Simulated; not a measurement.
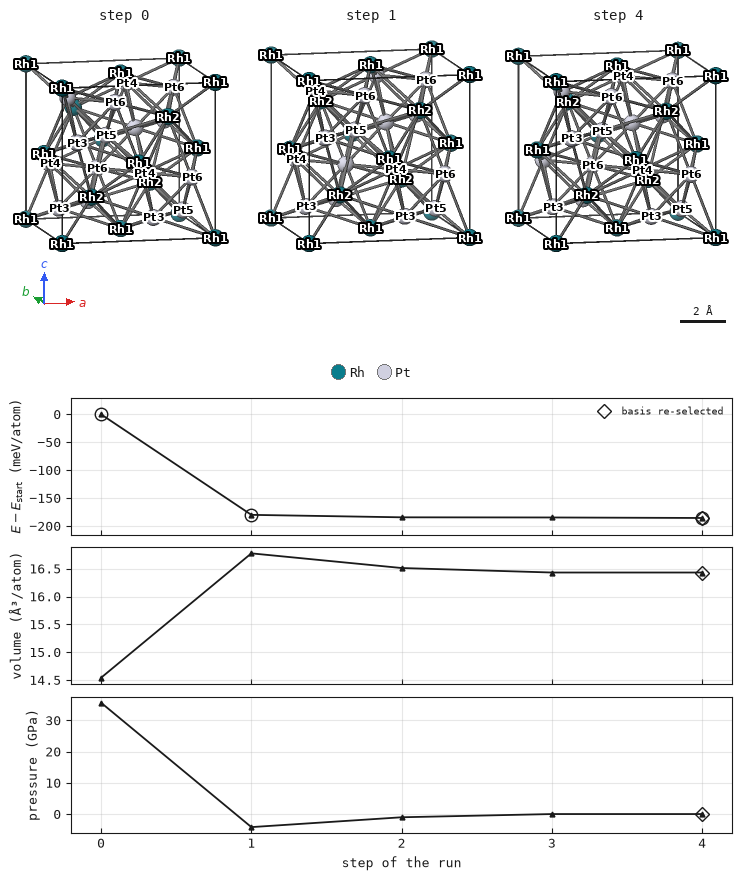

Frames of a relaxation of a crystal of Pt₂Rh (built on the cubic Laves (C15)_227 type) (coarse preliminary run), marked on the history of the run. The picture is a ball-and-stick view of the conventional cell (4 times the calculation's cell), seen slightly off an axis. Lengths and directions refer to the drawn axes.

Case: cubic Laves (C15) type (Fd-3m, No. 227).

Theory: DFT PBE, scalar-relativistic, plane waves, PAW. Settings: plane-wave cutoff 420 eV; k-point mesh 4 × 4 × 4; occupations gaussian; smearing width 0.1 eV; no spin polarisation; cell and atoms relaxed; force threshold 0.04 eV/Å; at most 70 steps.

**Describe the path.**

No atom moves by more than 0.005 Å relative to the cell. Cell: a = b = c 7.041 → 7.333 Å (+4.2 %). Volume +13.0 %. Among the contacts that change: Rh1–Rh2 3.049 → 3.175 Å, Rh1–Pt3 2.919 → 3.040 Å, Pt3–Pt4 2.489 → 2.593 Å. The space group stays Fd-3m (No. 227). The energy falls by 185 meV per atom in 3 accepted moves (4 points after the start). All forces vanish by symmetry, so only the cell relaxes. Pressure: 35.67 GPa at the start and 0.04 GPa at the end. At 1 point the geometry stayed and the basis and grid were re-selected for the new cell (energy shift of 0.9 meV per atom at most each time). Cost: 14 s on 1 thread of Arm Neoverse V2, on a shared host, peak memory 0.38 GiB. Energy changes below include the shifts from bases selected anew. From step 0 to 1: volume +15.3 %, energy −180 meV per atom. From step 1 to 4: volume −2.1 %, energy −5.6 meV per atom.
